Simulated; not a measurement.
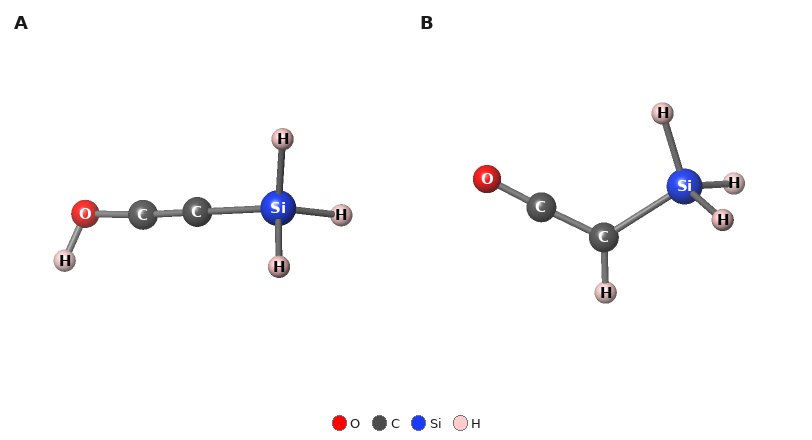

2 stationary structures of one formula. Geometries: PBE0-D4/def2-TZVP. Electronic energies: RHF-CCSD(T) (frozen core)/def2-TZVPP, without zero-point energy. No frequency run is at hand to confirm each as a minimum. Each is one conformer, not always the lowest.

Rank them by energy, lowest first.

Answer. B is lowest (Cs); A lies 129.2 kJ/mol above it.

Of two timed runs behind this (CCSD(T)/def2-TZVPP), the shorter took 47 s of wall time and the longer 49 s, on 2 threads of Intel Xeon Platinum 8259CL. Shared hosts; development build.
